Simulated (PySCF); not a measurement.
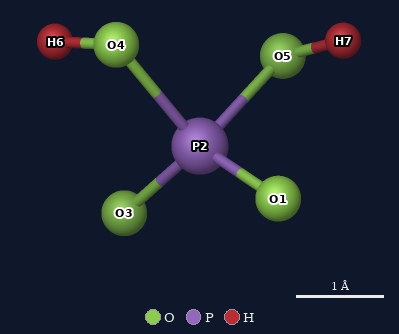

PH2O4 (charge −1), before the relaxation. Style: ball-and-stick. Shown face on.

The start comes from GFN2-xTB. Its atoms were then displaced at random by about 0.01 Å.

Level of theory: PBE0-D3(BJ)/def2-SVP geometry optimisation, gas phase (PySCF).

```xyz
7

O    -0.7390   -0.6754    1.4318
P    -0.4303   -0.1552    0.0677
O    -1.4032   -0.1150   -1.0724
O     0.2573    1.3861    0.2046
O     0.9488   -0.9703   -0.4300
H     0.0798    1.7048   -0.6823
H     1.3205   -1.2042    0.4307
```

Question: Predict the outcome.

Answer: After 11 geometry steps the energy has fallen by 5.25 kJ/mol. The atom that moves furthest after the best rigid fit is H7 (0.24 Å). By element the largest moves are H 0.24 Å, O 0.09 Å, P 0.07 Å. Near-neighbour distances that change, for instance: P2–O4 1.693 → 1.672 Å, O1–P2 1.492 → 1.501 Å, P2–O5 1.677 → 1.672 Å, O4–H6 0.959 → 0.964 Å. Bond angles that change, for instance: P2–O4–H6 98.8° → 102.1°, O4–P2–O5 97.6° → 100.7°, P2–O5–H7 99.8° → 102.1°. Cost: 69 s on 1 thread of Intel(R) Xeon(R) Processor @ 2.50GHz, on a shared host.

Final geometry:

```xyz
7

O    -0.6815   -0.6067    1.4493
P    -0.3642   -0.1354    0.0596
O    -1.3155   -0.1148   -1.1018
O     0.2479    1.4181    0.1512
O     1.0062   -0.9824   -0.3889
H    -0.1043    1.8217   -0.6498
H     1.2454   -1.4296    0.4305
```

The end point in the same view:

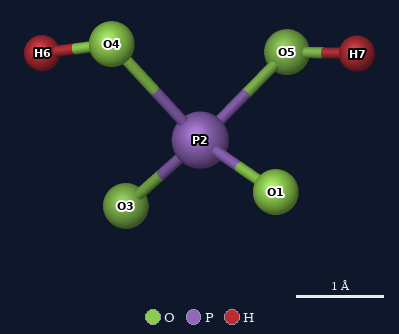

Limits of the set-up: the basis has no diffuse functions, which an anion needs.
